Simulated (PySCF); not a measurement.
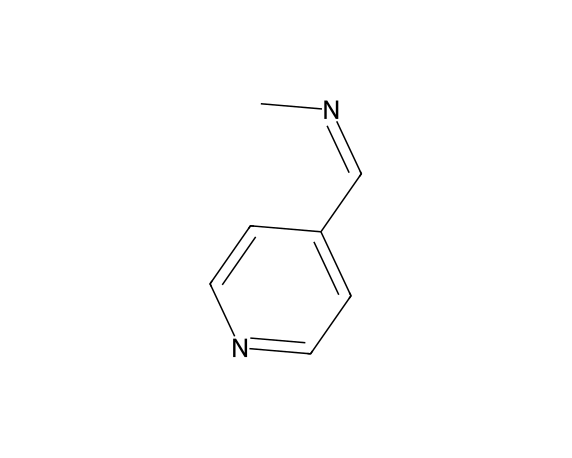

The drawing above gives the connectivity. The geometry was computed by an optimisation with PBE0-D3(BJ)/def2-SVP. No frequency run is at hand to confirm it as a minimum.

What does the molecule look like in three dimensions?

It has 17 atoms: 7 carbon, 8 hydrogen and 2 nitrogen (C7H8N2). SMILES: `C/N=C\c1ccncc1`. Independent rings (smallest set): 1 of 6 members, 1 of them aromatic. Among its groups: imine. The point group is C1. Coordination: 1 C tetrahedral; 2 N bent; 6 C trigonal planar.

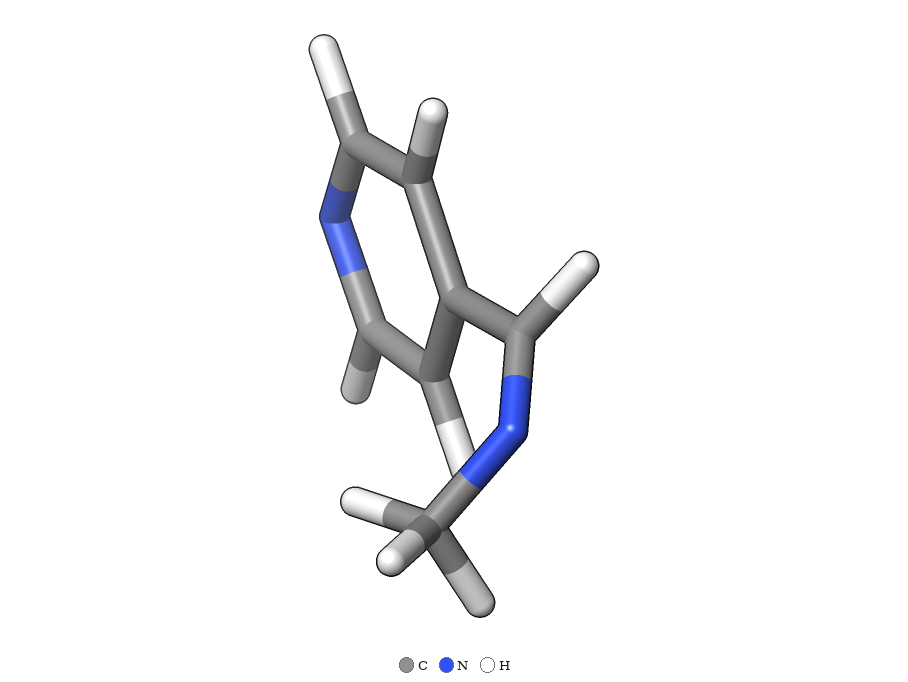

The PBE0-D3(BJ)/def2-SVP geometry optimisation behind this (17 atoms in its input) took 5 min on one thread (processor not recorded).
